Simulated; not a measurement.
# Molecular dynamics of CH8GeS (part 1 of 4)

CH8GeS, computed with RKS PBE0-D4/def2-mTZVP.

It belongs to a series of runs on one base structure; here: dynamics from the highest image of the converged band.

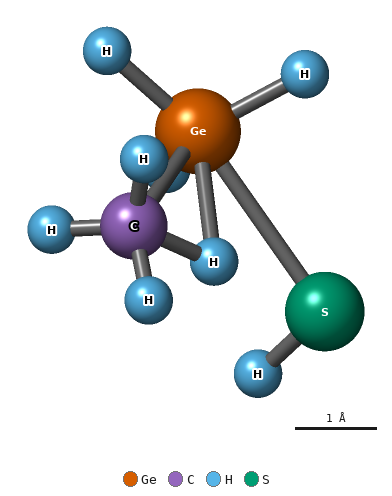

Fig. 1: The structure as given in the input (ball-and-stick view, seen at a tilt). Sticks mark near contacts. Bond lengths as drawn: C–Ge 2.26 Å, C–H 1.09 to 1.30 Å, Ge–H 1.53 to 1.94 Å, Ge–S 2.73 Å and H–S 1.35 Å.

The input
```yaml
crystal:
  periodic: [false, false, false]
  atoms:
    - { symbol: Ge, position_ang: [-0.051237, -0.269487, -0.018028] }
    - { symbol: C, position_ang: [0.037642, -0.025366, 2.22971] }
    - { symbol: H, position_ang: [-1.043797, -0.002891, 2.354784] }
    - { symbol: H, position_ang: [0.46043, -0.503782, 3.12098] }
    - { symbol: H, position_ang: [0.455698, 0.978819, 2.177059] }
    - { symbol: H, position_ang: [1.250903, 0.092255, -0.731175] }
    - { symbol: H, position_ang: [-0.876661, 1.052943, 0.086622] }
    - { symbol: H, position_ang: [-1.02524, -1.301982, -0.588535] }
    - { symbol: S, position_ang: [1.390351, -2.442772, 0.794165] }
    - { symbol: H, position_ang: [0.324913, -3.243187, 1.030974] }
    - { symbol: H, position_ang: [0.612298, -1.030948, 1.63384] }
basis:
  gaussian: { orbitals: def2-mTZVP }
hamiltonian:
  xc: pbe0
  dispersion: d4
md:
  timestep: 0.5
  n_steps: 200
  ensemble: nve
  temperature: 300.0
  initial_velocities: maxwell_boltzmann
  seed: 10020
```

Run on 2 threads of Arm Neoverse V2, 24 GiB of memory available, shared host.

Launched with:
```bash
dft run input.yaml --threads 2 --pin off --max-ram 3072MiB --backend cpu --events-out ev --progress --plain --runs-dir out
```

The program's output
```
Engine: dft, aarch64-unknown-linux-gnu
Functional definition: PBE0
  parameter a = 0.25
  parameter kappa = 0.804
  parameter beta = 0.06672455060314922
  exchange = (1 - a)*pbe_x(kappa = kappa, mu = beta*pi^2/3) + a*exact_x
  correlation = pbe_c(beta = beta)
1041 factors; integrals over basis functions are off by at most 6.1e-4 eV
mean field evaluation 1: about -68501.3774 eV, gradient 4.8e1 eV
mean field evaluation 2: about -68499.2002 eV, gradient 5.5e1 eV
mean field evaluation 4: about -68506.1732 eV, gradient 2.6e0 eV
mean field evaluation 8: about -68506.2152 eV, gradient 1.9e-1 eV
mean field evaluation 16: about -68506.2152 eV, gradient 2.7e-5 eV
mean field -68506.21522903 eV, -2517.5569744864 hartree, gradient 2.6e-5 eV, S^2 0.000000; 0 other end points of the search recorded, 0 dependent functions left out
the calculation of the forces begins
reference -68506.21525957 eV, -2517.5569756088 hartree; 31, 31 occupied and 70, 70 virtual orbitals, 1041 factors
md step     0: t =     0.00 fs  T =   300.0 K  F+E_penalty+E_count = -68506.39706036 eV  E_kin = 0.349002 eV  conserved = -68506.04805836 eV  (27 SCF iters)
these checks for a lower state are left out or cut short: starts, cluster_reference, orbital_swaps, neighbouring_geometries, increment
1041 factors; integrals over basis functions are off by at most 6.2e-4 eV
mean field -68506.21012752 eV, -2517.5567870095 hartree, gradient 1.1e-5 eV, S^2 0.000000; 0 other end points of the search recorded, 0 dependent functions left out
the calculation of the forces begins
reference -68506.21015809 eV, -2517.5567881329 hartree; 31, 31 occupied and 70, 70 virtual orbitals, 1041 factors
md step     1: t =     0.50 fs  T =   295.7 K  F+E_penalty+E_count = -68506.39190919 eV  E_kin = 0.343946 eV  conserved = -68506.04796292 eV  (30 SCF iters)
[... from here on the SCF iterations and repeated set-up lines of each step are left out, up to the last step ...]
md step     2: t =     1.00 fs  T =   284.1 K  F+E_penalty+E_count = -68506.37826008 eV  E_kin = 0.330505 eV  conserved = -68506.04775503 eV  (30 SCF iters)
md step     3: t =     1.50 fs  T =   268.0 K  F+E_penalty+E_count = -68506.35932636 eV  E_kin = 0.311824 eV  conserved = -68506.04750245 eV  (30 SCF iters)
md step     4: t =     2.00 fs  T =   250.8 K  F+E_penalty+E_count = -68506.33907645 eV  E_kin = 0.291806 eV  conserved = -68506.04727054 eV  (31 SCF iters)
md step     5: t =     2.50 fs  T =   235.6 K  F+E_penalty+E_count = -68506.32119244 eV  E_kin = 0.274083 eV  conserved = -68506.04710934 eV  (26 SCF iters)
md step     6: t =     3.00 fs  T =   224.5 K  F+E_penalty+E_count = -68506.30825670 eV  E_kin = 0.261208 eV  conserved = -68506.04704873 eV  (26 SCF iters)
md step     7: t =     3.50 fs  T =   218.5 K  F+E_penalty+E_count = -68506.30126322 eV  E_kin = 0.254167 eV  conserved = -68506.04709669 eV  (25 SCF iters)
md step     8: t =     4.00 fs  T =   216.8 K  F+E_penalty+E_count = -68506.29948766 eV  E_kin = 0.252249 eV  conserved = -68506.04723900 eV  (26 SCF iters)
md step     9: t =     4.50 fs  T =   217.7 K  F+E_penalty+E_count = -68506.30072420 eV  E_kin = 0.253285 eV  conserved = -68506.04743916 eV  (31 SCF iters)
md step    10: t =     5.00 fs  T =   218.5 K  F+E_penalty+E_count = -68506.30188176 eV  E_kin = 0.254240 eV  conserved = -68506.04764134 eV  (31 SCF iters)
md step    11: t =     5.50 fs  T =   216.7 K  F+E_penalty+E_count = -68506.29988228 eV  E_kin = 0.252103 eV  conserved = -68506.04777907 eV  (31 SCF iters)
md step    12: t =     6.00 fs  T =   210.5 K  F+E_penalty+E_count = -68506.29270272 eV  E_kin = 0.244908 eV  conserved = -68506.04779430 eV  (31 SCF iters)
md step    13: t =     6.50 fs  T =   199.9 K  F+E_penalty+E_count = -68506.28025636 eV  E_kin = 0.232593 eV  conserved = -68506.04766378 eV  (30 SCF iters)
md step    14: t =     7.00 fs  T =   186.8 K  F+E_penalty+E_count = -68506.26470875 eV  E_kin = 0.217287 eV  conserved = -68506.04742212 eV  (31 SCF iters)
md step    15: t =     7.50 fs  T =   174.3 K  F+E_penalty+E_count = -68506.24990119 eV  E_kin = 0.202740 eV  conserved = -68506.04716156 eV  (26 SCF iters)
md step    16: t =     8.00 fs  T =   165.8 K  F+E_penalty+E_count = -68506.23991397 eV  E_kin = 0.192918 eV  conserved = -68506.04699610 eV  (25 SCF iters)
md step    17: t =     8.50 fs  T =   163.6 K  F+E_penalty+E_count = -68506.23732549 eV  E_kin = 0.190322 eV  conserved = -68506.04700319 eV  (25 SCF iters)
md step    18: t =     9.00 fs  T =   167.5 K  F+E_penalty+E_count = -68506.24204672 eV  E_kin = 0.194868 eV  conserved = -68506.04717829 eV  (25 SCF iters)
md step    19: t =     9.50 fs  T =   175.3 K  F+E_penalty+E_count = -68506.25139121 eV  E_kin = 0.203953 eV  conserved = -68506.04743817 eV  (28 SCF iters)
md step    20: t =    10.00 fs  T =   183.7 K  F+E_penalty+E_count = -68506.26133313 eV  E_kin = 0.213663 eV  conserved = -68506.04766963 eV  (25 SCF iters)
md step    21: t =    10.50 fs  T =   189.5 K  F+E_penalty+E_count = -68506.26823498 eV  E_kin = 0.220447 eV  conserved = -68506.04778777 eV  (31 SCF iters)
md step    22: t =    11.00 fs  T =   191.2 K  F+E_penalty+E_count = -68506.27017572 eV  E_kin = 0.222409 eV  conserved = -68506.04776679 eV  (31 SCF iters)
md step    23: t =    11.50 fs  T =   188.9 K  F+E_penalty+E_count = -68506.26739145 eV  E_kin = 0.219756 eV  conserved = -68506.04763550 eV  (31 SCF iters)
md step    24: t =    12.00 fs  T =   184.3 K  F+E_penalty+E_count = -68506.26186867 eV  E_kin = 0.214416 eV  conserved = -68506.04745218 eV  (25 SCF iters)
md step    25: t =    12.50 fs  T =   179.8 K  F+E_penalty+E_count = -68506.25645718 eV  E_kin = 0.209180 eV  conserved = -68506.04727745 eV  (25 SCF iters)
md step    26: t =    13.00 fs  T =   177.7 K  F+E_penalty+E_count = -68506.25391099 eV  E_kin = 0.206753 eV  conserved = -68506.04715819 eV  (25 SCF iters)
md step    27: t =    13.50 fs  T =   179.7 K  F+E_penalty+E_count = -68506.25612908 eV  E_kin = 0.209008 eV  conserved = -68506.04712083 eV  (25 SCF iters)
md step    28: t =    14.00 fs  T =   186.1 K  F+E_penalty+E_count = -68506.26371253 eV  E_kin = 0.216541 eV  conserved = -68506.04717177 eV  (25 SCF iters)
md step    29: t =    14.50 fs  T =   196.5 K  F+E_penalty+E_count = -68506.27585046 eV  E_kin = 0.228551 eV  conserved = -68506.04729918 eV  (25 SCF iters)
md step    30: t =    15.00 fs  T =   208.9 K  F+E_penalty+E_count = -68506.29051276 eV  E_kin = 0.243039 eV  conserved = -68506.04747388 eV  (25 SCF iters)
md step    31: t =    15.50 fs  T =   221.2 K  F+E_penalty+E_count = -68506.30492950 eV  E_kin = 0.257278 eV  conserved = -68506.04765104 eV  (25 SCF iters)
md step    32: t =    16.00 fs  T =   230.8 K  F+E_penalty+E_count = -68506.31632503 eV  E_kin = 0.268551 eV  conserved = -68506.04777427 eV  (25 SCF iters)
md step    33: t =    16.50 fs  T =   236.4 K  F+E_penalty+E_count = -68506.32281911 eV  E_kin = 0.275031 eV  conserved = -68506.04778819 eV  (31 SCF iters)
md step    34: t =    17.00 fs  T =   237.8 K  F+E_penalty+E_count = -68506.32428568 eV  E_kin = 0.276626 eV  conserved = -68506.04765998 eV  (31 SCF iters)
md step    35: t =    17.50 fs  T =   236.8 K  F+E_penalty+E_count = -68506.32282963 eV  E_kin = 0.275425 eV  conserved = -68506.04740448 eV  (26 SCF iters)
md step    36: t =    18.00 fs  T =   236.7 K  F+E_penalty+E_count = -68506.32251282 eV  E_kin = 0.275417 eV  conserved = -68506.04709629 eV  (26 SCF iters)
md step    37: t =    18.50 fs  T =   241.8 K  F+E_penalty+E_count = -68506.32817234 eV  E_kin = 0.281321 eV  conserved = -68506.04685170 eV  (26 SCF iters)
md step    38: t =    19.00 fs  T =   255.2 K  F+E_penalty+E_count = -68506.34363102 eV  E_kin = 0.296852 eV  conserved = -68506.04677865 eV  (26 SCF iters)
md step    39: t =    19.50 fs  T =   277.8 K  F+E_penalty+E_count = -68506.37006122 eV  E_kin = 0.323141 eV  conserved = -68506.04692027 eV  (25 SCF iters)
md step    40: t =    20.00 fs  T =   307.8 K  F+E_penalty+E_count = -68506.40534024 eV  E_kin = 0.358110 eV  conserved = -68506.04723019 eV  (25 SCF iters)
md step    41: t =    20.50 fs  T =   341.4 K  F+E_penalty+E_count = -68506.44476243 eV  E_kin = 0.397166 eV  conserved = -68506.04759652 eV  (27 SCF iters)
md step    42: t =    21.00 fs  T =   373.8 K  F+E_penalty+E_count = -68506.48275375 eV  E_kin = 0.434859 eV  conserved = -68506.04789521 eV  (30 SCF iters)
md step    43: t =    21.50 fs  T =   401.2 K  F+E_penalty+E_count = -68506.51479218 eV  E_kin = 0.466755 eV  conserved = -68506.04803719 eV  (30 SCF iters)
md step    44: t =    22.00 fs  T =   421.9 K  F+E_penalty+E_count = -68506.53880691 eV  E_kin = 0.490817 eV  conserved = -68506.04799003 eV  (30 SCF iters, 3 dispersion substeps)
md step    45: t =    22.50 fs  T =   436.6 K  F+E_penalty+E_count = -68506.55569632 eV  E_kin = 0.507919 eV  conserved = -68506.04777772 eV  (30 SCF iters, 3 dispersion substeps)
md step    46: t =    23.00 fs  T =   448.3 K  F+E_penalty+E_count = -68506.56894062 eV  E_kin = 0.521469 eV  conserved = -68506.04747163 eV  (30 SCF iters, 3 dispersion substeps)
md step    47: t =    23.50 fs  T =   461.0 K  F+E_penalty+E_count = -68506.58346131 eV  E_kin = 0.536288 eV  conserved = -68506.04717326 eV  (25 SCF iters, 3 dispersion substeps)
md step    48: t =    24.00 fs  T =   478.8 K  F+E_penalty+E_count = -68506.60401616 eV  E_kin = 0.557030 eV  conserved = -68506.04698586 eV  (24 SCF iters, 3 dispersion substeps)
md step    49: t =    24.50 fs  T =   504.2 K  F+E_penalty+E_count = -68506.63359006 eV  E_kin = 0.586613 eV  conserved = -68506.04697716 eV  (25 SCF iters, 3 dispersion substeps)
md step    50: t =    25.00 fs  T =   537.4 K  F+E_penalty+E_count = -68506.67235386 eV  E_kin = 0.625203 eV  conserved = -68506.04715048 eV  (25 SCF iters, 3 dispersion substeps)
md step    51: t =    25.50 fs  T =   576.1 K  F+E_penalty+E_count = -68506.71761861 eV  E_kin = 0.670175 eV  conserved = -68506.04744348 eV  (25 SCF iters, 3 dispersion substeps)
md step    52: t =    26.00 fs  T =   616.4 K  F+E_penalty+E_count = -68506.76480363 eV  E_kin = 0.717049 eV  conserved = -68506.04775512 eV  (30 SCF iters, 3 dispersion substeps)
md step    53: t =    26.50 fs  T =   654.2 K  F+E_penalty+E_count = -68506.80901680 eV  E_kin = 0.761034 eV  conserved = -68506.04798285 eV  (30 SCF iters, 3 dispersion substeps)
md step    54: t =    27.00 fs  T =   686.5 K  F+E_penalty+E_count = -68506.84667538 eV  E_kin = 0.798623 eV  conserved = -68506.04805259 eV  (30 SCF iters, 3 dispersion substeps)
md step    55: t =    27.50 fs  T =   712.4 K  F+E_penalty+E_count = -68506.87668033 eV  E_kin = 0.828742 eV  conserved = -68506.04793834 eV  (30 SCF iters, 3 dispersion substeps)
md step    56: t =    28.00 fs  T =   733.4 K  F+E_penalty+E_count = -68506.90082230 eV  E_kin = 0.853150 eV  conserved = -68506.04767215 eV  (30 SCF iters, 3 dispersion substeps)
md step    57: t =    28.50 fs  T =   752.9 K  F+E_penalty+E_count = -68506.92326090 eV  E_kin = 0.875919 eV  conserved = -68506.04734162 eV  (30 SCF iters, 3 dispersion substeps)
md step    58: t =    29.00 fs  T =   775.4 K  F+E_penalty+E_count = -68506.94914119 eV  E_kin = 0.902076 eV  conserved = -68506.04706504 eV  (25 SCF iters, 3 dispersion substeps)
md step    59: t =    29.50 fs  T =   804.4 K  F+E_penalty+E_count = -68506.98275399 eV  E_kin = 0.935809 eV  conserved = -68506.04694512 eV  (25 SCF iters, 3 dispersion substeps)
md step    60: t =    30.00 fs  T =   841.5 K  F+E_penalty+E_count = -68507.02595057 eV  E_kin = 0.978927 eV  conserved = -68506.04702353 eV  (24 SCF iters, 3 dispersion substeps)
md step    61: t =    30.50 fs  T =   885.6 K  F+E_penalty+E_count = -68507.07749686 eV  E_kin = 1.030232 eV  conserved = -68506.04726495 eV  (27 SCF iters, 3 dispersion substeps)
md step    62: t =    31.00 fs  T =   933.5 K  F+E_penalty+E_count = -68507.13360771 eV  E_kin = 1.086027 eV  conserved = -68506.04758079 eV  (30 SCF iters, 3 dispersion substeps)
md step    63: t =    31.50 fs  T =   981.2 K  F+E_penalty+E_count = -68507.18931951 eV  E_kin = 1.141448 eV  conserved = -68506.04787137 eV  (30 SCF iters, 3 dispersion substeps)
md step    64: t =    32.00 fs  T =  1024.6 K  F+E_penalty+E_count = -68507.24006831 eV  E_kin = 1.192010 eV  conserved = -68506.04805787 eV  (30 SCF iters, 3 dispersion substeps)
md step    65: t =    32.50 fs  T =  1061.5 K  F+E_penalty+E_count = -68507.28296795 eV  E_kin = 1.234875 eV  conserved = -68506.04809268 eV  (30 SCF iters, 3 dispersion substeps)
md step    66: t =    33.00 fs  T =  1091.4 K  F+E_penalty+E_count = -68507.31758885 eV  E_kin = 1.269629 eV  conserved = -68506.04795966 eV  (30 SCF iters, 3 dispersion substeps)
md step    67: t =    33.50 fs  T =  1116.2 K  F+E_penalty+E_count = -68507.34620001 eV  E_kin = 1.298521 eV  conserved = -68506.04767923 eV  (30 SCF iters, 3 dispersion substeps)
md step    68: t =    34.00 fs  T =  1139.9 K  F+E_penalty+E_count = -68507.37338466 eV  E_kin = 1.326063 eV  conserved = -68506.04732162 eV  (30 SCF iters, 3 dispersion substeps)
md step    69: t =    34.50 fs  T =  1167.2 K  F+E_penalty+E_count = -68507.40487248 eV  E_kin = 1.357866 eV  conserved = -68506.04700607 eV  (30 SCF iters, 3 dispersion substeps)
md step    70: t =    35.00 fs  T =  1202.4 K  F+E_penalty+E_count = -68507.44565281 eV  E_kin = 1.398788 eV  conserved = -68506.04686442 eV  (25 SCF iters, 3 dispersion substeps)
md step    71: t =    35.50 fs  T =  1247.3 K  F+E_penalty+E_count = -68507.49795522 eV  E_kin = 1.450981 eV  conserved = -68506.04697438 eV  (24 SCF iters, 3 dispersion substeps)
md step    72: t =    36.00 fs  T =  1300.4 K  F+E_penalty+E_count = -68507.56009167 eV  E_kin = 1.512784 eV  conserved = -68506.04730719 eV  (24 SCF iters, 3 dispersion substeps)
md step    73: t =    36.50 fs  T =  1357.5 K  F+E_penalty+E_count = -68507.62691529 eV  E_kin = 1.579180 eV  conserved = -68506.04773522 eV  (30 SCF iters, 3 dispersion substeps)
md step    74: t =    37.00 fs  T =  1412.9 K  F+E_penalty+E_count = -68507.69178045 eV  E_kin = 1.643686 eV  conserved = -68506.04809423 eV  (30 SCF iters, 3 dispersion substeps)
md step    75: t =    37.50 fs  T =  1462.0 K  F+E_penalty+E_count = -68507.74907459 eV  E_kin = 1.700818 eV  conserved = -68506.04825663 eV  (30 SCF iters, 3 dispersion substeps)
md step    76: t =    38.00 fs  T =  1502.6 K  F+E_penalty+E_count = -68507.79621604 eV  E_kin = 1.748041 eV  conserved = -68506.04817471 eV  (30 SCF iters, 3 dispersion substeps)
md step    77: t =    38.50 fs  T =  1535.7 K  F+E_penalty+E_count = -68507.83442321 eV  E_kin = 1.786535 eV  conserved = -68506.04788864 eV  (30 SCF iters, 3 dispersion substeps)
md step    78: t =    39.00 fs  T =  1565.0 K  F+E_penalty+E_count = -68507.86810751 eV  E_kin = 1.820600 eV  conserved = -68506.04750717 eV  (30 SCF iters, 3 dispersion substeps)
md step    79: t =    39.50 fs  T =  1595.4 K  F+E_penalty+E_count = -68507.90318678 eV  E_kin = 1.856019 eV  conserved = -68506.04716805 eV  (30 SCF iters, 3 dispersion substeps)
md step    80: t =    40.00 fs  T =  1631.5 K  F+E_penalty+E_count = -68507.94494897 eV  E_kin = 1.897964 eV  conserved = -68506.04698505 eV  (27 SCF iters, 3 dispersion substeps)
md step    81: t =    40.50 fs  T =  1675.6 K  F+E_penalty+E_count = -68507.99627788 eV  E_kin = 1.949272 eV  conserved = -68506.04700548 eV  (23 SCF iters, 3 dispersion substeps)
md step    82: t =    41.00 fs  T =  1727.5 K  F+E_penalty+E_count = -68508.05689988 eV  E_kin = 2.009701 eV  conserved = -68506.04719913 eV  (23 SCF iters, 3 dispersion substeps)
md step    83: t =    41.50 fs  T =  1784.8 K  F+E_penalty+E_count = -68508.12382171 eV  E_kin = 2.076337 eV  conserved = -68506.04748455 eV  (30 SCF iters, 3 dispersion substeps)
md step    84: t =    42.00 fs  T =  1843.7 K  F+E_penalty+E_count = -68508.19258028 eV  E_kin = 2.144811 eV  conserved = -68506.04776958 eV  (30 SCF iters, 3 dispersion substeps)
md step    85: t =    42.50 fs  T =  1900.3 K  F+E_penalty+E_count = -68508.25870277 eV  E_kin = 2.210725 eV  conserved = -68506.04797806 eV  (30 SCF iters, 3 dispersion substeps)
md step    86: t =    43.00 fs  T =  1952.0 K  F+E_penalty+E_count = -68508.31894463 eV  E_kin = 2.270887 eV  conserved = -68506.04805803 eV  (30 SCF iters, 3 dispersion substeps)
md step    87: t =    43.50 fs  T =  1997.8 K  F+E_penalty+E_count = -68508.37214453 eV  E_kin = 2.324162 eV  conserved = -68506.04798263 eV  (29 SCF iters, 3 dispersion substeps)
md step    88: t =    44.00 fs  T =  2038.8 K  F+E_penalty+E_count = -68508.41962961 eV  E_kin = 2.371867 eV  conserved = -68506.04776251 eV  (29 SCF iters, 3 dispersion substeps)
md step    89: t =    44.50 fs  T =  2078.1 K  F+E_penalty+E_count = -68508.46498621 eV  E_kin = 2.417523 eV  conserved = -68506.04746348 eV  (29 SCF iters, 3 dispersion substeps)
md step    90: t =    45.00 fs  T =  2119.6 K  F+E_penalty+E_count = -68508.51297142 eV  E_kin = 2.465768 eV  conserved = -68506.04720365 eV  (23 SCF iters, 3 dispersion substeps)
md step    91: t =    45.50 fs  T =  2166.6 K  F+E_penalty+E_count = -68508.56765541 eV  E_kin = 2.520544 eV  conserved = -68506.04711096 eV  (23 SCF iters, 3 dispersion substeps)
md step    92: t =    46.00 fs  T =  2220.5 K  F+E_penalty+E_count = -68508.63047411 eV  E_kin = 2.583222 eV  conserved = -68506.04725197 eV  (23 SCF iters, 3 dispersion substeps)
md step    93: t =    46.50 fs  T =  2279.3 K  F+E_penalty+E_count = -68508.69923905 eV  E_kin = 2.651654 eV  conserved = -68506.04758549 eV  (23 SCF iters, 3 dispersion substeps)
md step    94: t =    47.00 fs  T =  2338.8 K  F+E_penalty+E_count = -68508.76877407 eV  E_kin = 2.720793 eV  conserved = -68506.04798152 eV  (29 SCF iters, 3 dispersion substeps)
md step    95: t =    47.50 fs  T =  2393.6 K  F+E_penalty+E_count = -68508.83290719 eV  E_kin = 2.784619 eV  conserved = -68506.04828829 eV  (28 SCF iters, 3 dispersion substeps)
md step    96: t =    48.00 fs  T =  2439.9 K  F+E_penalty+E_count = -68508.88681689 eV  E_kin = 2.838417 eV  conserved = -68506.04839950 eV  (28 SCF iters, 3 dispersion substeps)
md step    97: t =    48.50 fs  T =  2476.0 K  F+E_penalty+E_count = -68508.92870973 eV  E_kin = 2.880423 eV  conserved = -68506.04828662 eV  (28 SCF iters, 3 dispersion substeps)
md step    98: t =    49.00 fs  T =  2503.4 K  F+E_penalty+E_count = -68508.96029811 eV  E_kin = 2.912300 eV  conserved = -68506.04799795 eV  (28 SCF iters, 3 dispersion substeps)
md step    99: t =    49.50 fs  T =  2525.9 K  F+E_penalty+E_count = -68508.98606298 eV  E_kin = 2.938425 eV  conserved = -68506.04763779 eV  (28 SCF iters, 3 dispersion substeps)
md step   100: t =    50.00 fs  T =  2548.1 K  F+E_penalty+E_count = -68509.01162824 eV  E_kin = 2.964297 eV  conserved = -68506.04733108 eV  (23 SCF iters, 3 dispersion substeps)
md step   101: t =    50.50 fs  T =  2574.2 K  F+E_penalty+E_count = -68509.04180519 eV  E_kin = 2.994625 eV  conserved = -68506.04718033 eV  (27 SCF iters, 3 dispersion substeps)
md step   102: t =    51.00 fs  T =  2606.1 K  F+E_penalty+E_count = -68509.07898376 eV  E_kin = 3.031754 eV  conserved = -68506.04722944 eV  (24 SCF iters, 3 dispersion substeps)
```

Timing: the PBE0-D4/def2-mTZVP dynamics run behind this (11 atoms in its input) needed 6.9 min on 2 threads of Arm Neoverse V2. The machine was shared, and the program was a development build.
